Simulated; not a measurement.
## Electronic structure of C$_{2}$H$_{7}$ClGe (SMILES C[CH](Cl)[GeH3]) in real space

Input file:

```
crystal:
  periodic: [false, false, false]
  atoms:
    - { symbol: C, position_ang: [-0.585, 1.2116, 0.1735] }
    - { symbol: C, position_ang: [0.5396, 0.3856, -0.2654] }
    - { symbol: Cl, position_ang: [0.01537, -0.62663, -1.59532] }
    - { symbol: Ge, position_ang: [2.01241, 1.44887, -0.88509] }
    - { symbol: H, position_ang: [-1.5166, 1.0279, -0.4894] }
    - { symbol: H, position_ang: [-0.3741, 2.3453, 0.0396] }
    - { symbol: H, position_ang: [-0.8644, 1.0679, 1.2293] }
    - { symbol: H, position_ang: [0.89103, -0.30778, 0.55429] }
    - { symbol: H, position_ang: [3.14796, 0.63543, -1.37191] }
    - { symbol: H, position_ang: [2.46601, 2.41037, 0.30347] }
    - { symbol: H, position_ang: [1.51143, 2.43577, -2.03447] }
basis:
  gaussian: { orbitals: def2-mTZVP }
hamiltonian:
  xc: pbe
relax:
  f_tol: 0.015
  max_steps: 40
output:
  orbitals: {}
```

Launched as:

```sh
dft run input.yaml --threads 2 --pin off --max-ram 3072MiB --backend cpu --events-out ev --progress --plain --runs-dir out
```

The fields are those of the relaxed geometry.

These are results of RKS PBE/def2-mTZVP, not measurements.

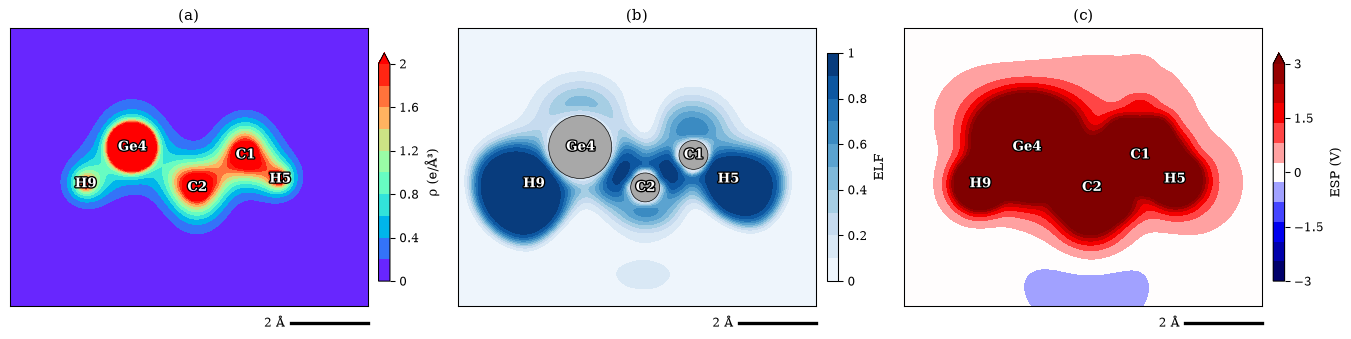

Figure 1. (a) total electron density; (b) electron localisation function; (c) molecular electrostatic potential on the plane of atoms C2, C1 and H5. Grey discs cover the atomic cores in the ELF map.

**Describe what can be read from this map.**

- The plane passes through C, Ge and H nuclei.
- C–C (1.52 Å): ρ at the midpoint is about 1.6 e/Å³; the ELF peaks at about 0.95 between the atoms, as expected for a shared electron pair.
- C–Ge (1.99 Å): ρ at the midpoint is about 0.81 e/Å³; the ELF peaks at about 0.95 in the valence shell of C, 0.7 Å from its nucleus, and is about 0.70 at the midpoint.
- C–H (1.10 Å): ρ is about 1.9 e/Å³ halfway; the ELF climbs to about 1 towards the hydrogen, as it does in any bond to H (a covalent bond by its length).
- Ge–H (1.55 Å): the density is about 1 e/Å³ at the midpoint; the ELF climbs to about 1 towards the hydrogen.
- In this plane, outside the dense part of the molecule, the potential is most negative (−0.4 V) near Cl3, which lies off the plane.

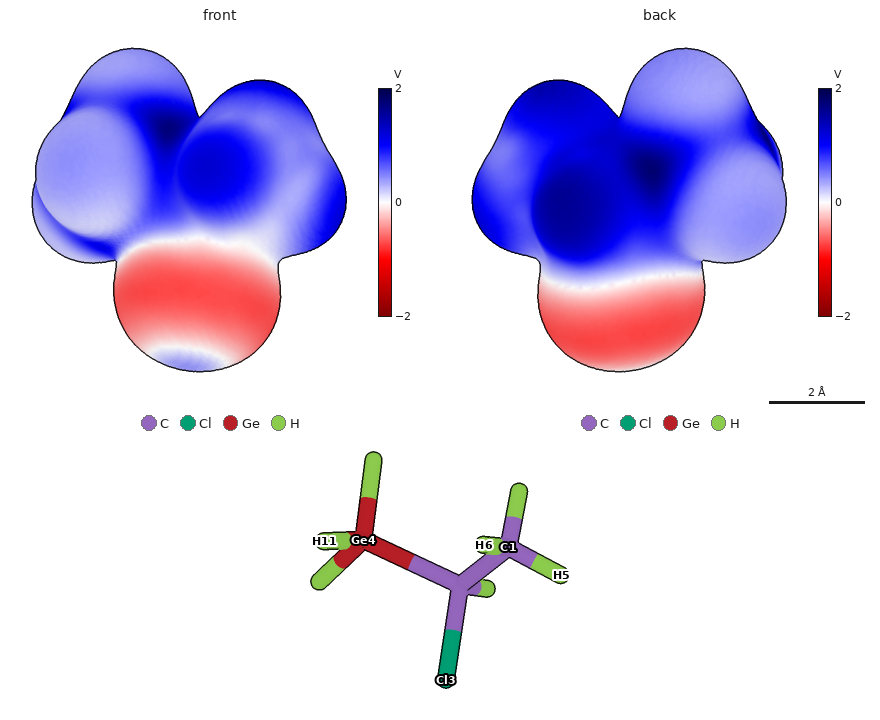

Figure 2. The electrostatic potential painted on the density surface at 0.004 e/bohr³, seen from the front and from behind; the colour scale runs from red (negative) to blue (positive). The bare structure is drawn below in the same view.

**Where is the surface potential most negative and most positive?**

The most negative region (about −0.7 V) lies over Cl3, the most positive (about +1.7 V) over Ge4. Cl3 shows a σ-hole: about +0.4 V at the tip opposite its bond, against about −0.6 V on its flanks.

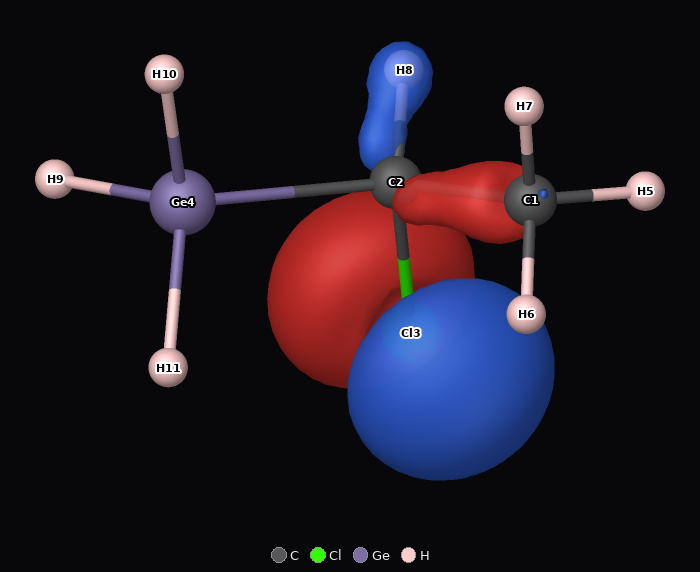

Figure 3. The HOMO−1 at ±0.2 Å⁻³ᐟ² (red and blue are the two phases), seen from one side.

**Describe this orbital and give its energy.**

Its weight (Hirshfeld) is mainly on Cl3 (about 85 %) and C2 (about 5 %); largely a lone pair of Cl3. Its energy is −7.06 eV.

Run time: the PBE/def2-mTZVP relaxation behind this (11 atoms in its input) took 42 s (wall time) on 2 threads of Arm Neoverse V1, with a peak memory of 0.16 GiB. The host was shared, and the program was a development build.
